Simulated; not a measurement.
## Electronic structure of CdH2OS (SMILES [OH][Cd][SH]) in real space

```csv
atom,x (Å),y (Å),z (Å)
O,-0.5729,-1.6754,1.0725
Cd,-0.2253,0.0447,0.1819
S,0.1909,2.1318,-0.7372
H,-0.8756,-2.3575,0.4689
H,1.4828,1.8564,-0.9861
```

Geometry: PBE0-D4/def2-TZVP; core potentials replace the inner electrons of Cd.

Computed with RKS PBE0-D4/def2-TZVPP.

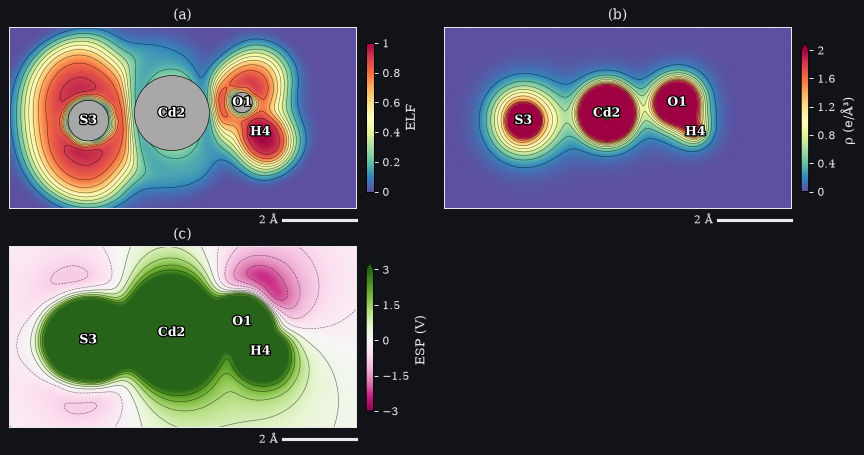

Figure 1. (a) ELF; (b) electron density; (c) electrostatic potential on the plane of atoms Cd2, O1 and H4. Grey discs cover the atomic cores in the ELF map.

What does the map show?

Atoms in the plane: O, Cd, S and H.
Cd–O (1.97 Å): the density is about 0.83 e/Å³ at the midpoint; the ELF peaks at about 0.85 in the valence shell of O, 0.6 Å from its nucleus, and is about 0.20 at the midpoint.
Cd–S (2.32 Å): ρ at the midpoint is about 0.63 e/Å³; the ELF peaks at about 0.85 in the valence shell of S, 0.9 Å from its nucleus, and is about 0.40 at the midpoint.
O–H (0.96 Å): the density is about 3.7 e/Å³ at the midpoint; the ELF climbs to about 1 towards the hydrogen, as it does in any bond to H; an ordinary covalent bond to hydrogen.
The ELF also peaks beside S3 and O1, away from the bonds: lone-pair regions.
In this plane, outside the dense part of the molecule, the potential is most negative (−2.3 V) near O1.

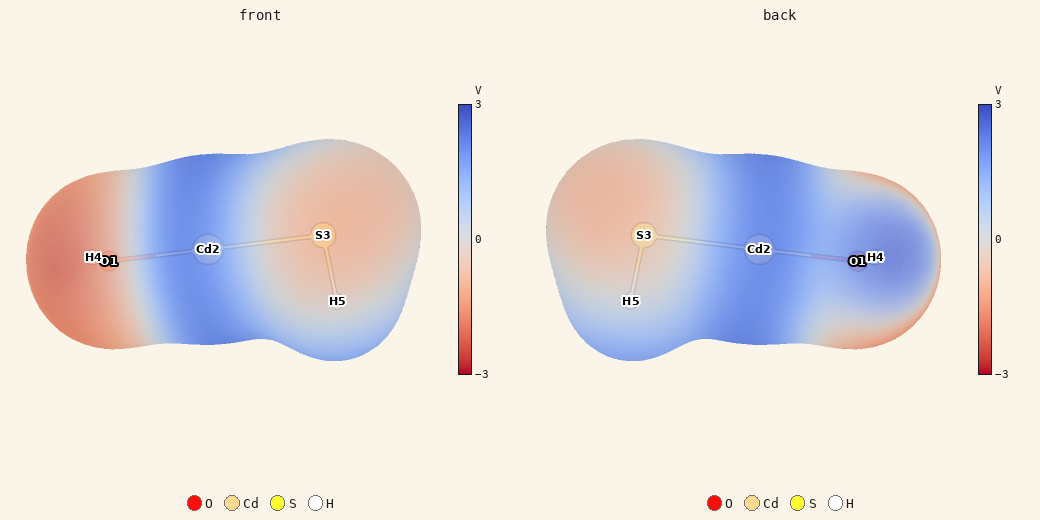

Figure 2. The electrostatic potential painted on the density surface at 0.002 e/bohr³, seen from the front and from behind; the colour scale runs from red (negative) to blue (positive).

Where is the surface potential most negative and most positive?

The most negative region (about −1.9 V, or −44 kcal/mol for a unit charge) lies over O1, the most positive (about +2.1 V, or +48 kcal/mol for a unit charge) over Cd2 and H4. O1 is a likely acceptor of a hydrogen bond.

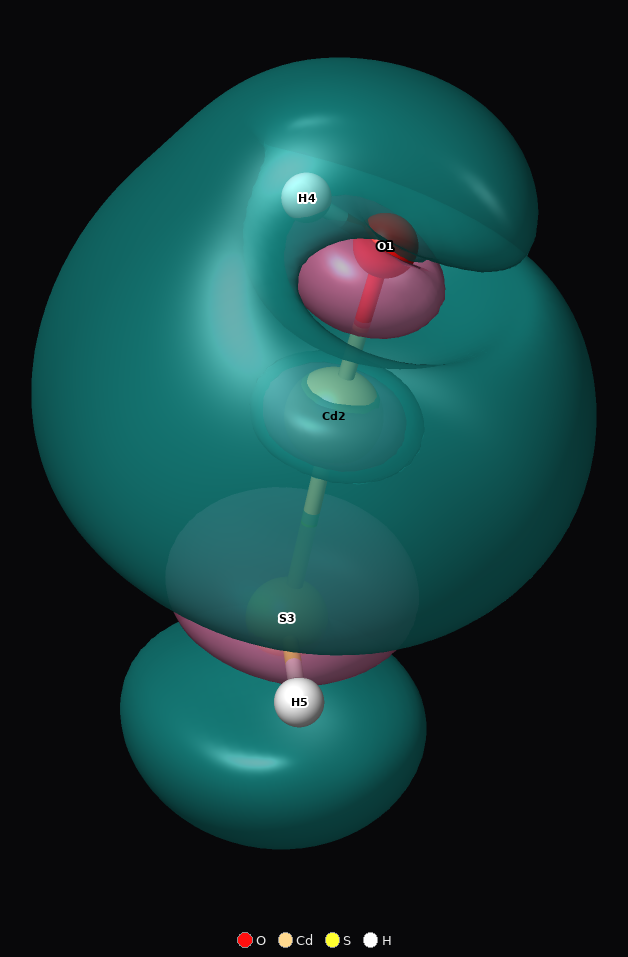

Figure 3. The LUMO at ±0.05 Å⁻³ᐟ² (teal and pink are the two phases), seen at an oblique angle.

What is the character of this orbital?

By Hirshfeld shares it lies mainly on Cd2 (about 55 %), S3 (about 20 %) and O1 (about 15 %). Its energy is −1.40 eV.

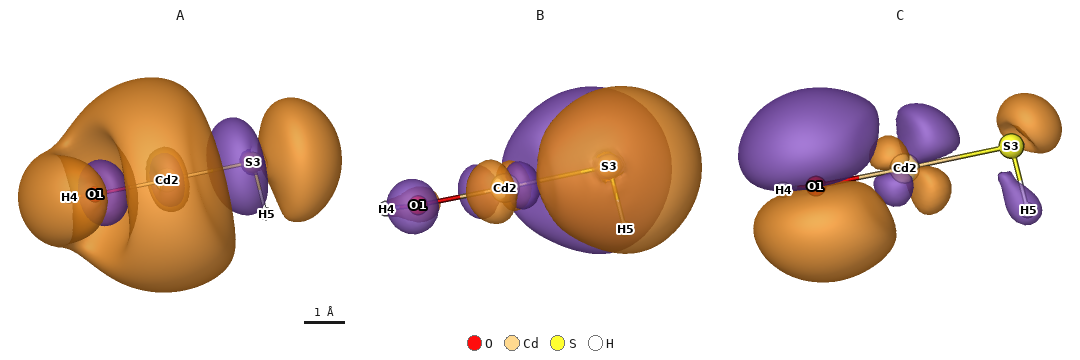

Figure 4. Three frontier orbitals at ±0.05 Å⁻³ᐟ² (orange and purple are the two phases), in no order.

Order the three orbitals by energy and name them.

C is the HOMO−1 (−8.13 eV). It lies mainly on O1 (about 85 %) and Cd2 (about 10 %); largely a lone pair of O1. B is the HOMO (−7.35 eV). By Hirshfeld shares it lies mainly on S3 (about 85 %) and Cd2 (about 10 %); largely a lone pair of S3. A is the LUMO (−1.40 eV). Its weight (Hirshfeld) is mainly on Cd2 (about 55 %), S3 (about 20 %) and O1 (about 15 %).

What is the HOMO–LUMO gap?

5.95 eV between the orbital energies.

Cost: the PBE0-D4/def2-TZVPP single point behind this (5 atoms in its input) took 0.65 s (wall time) on 4 threads of Intel Xeon 6975P-C. Launch command: `dft run in.yaml --threads 4 --pin off --events-out ev --progress --plain --max-ram 10444MiB`. The host was shared with other jobs. The program was a development build.
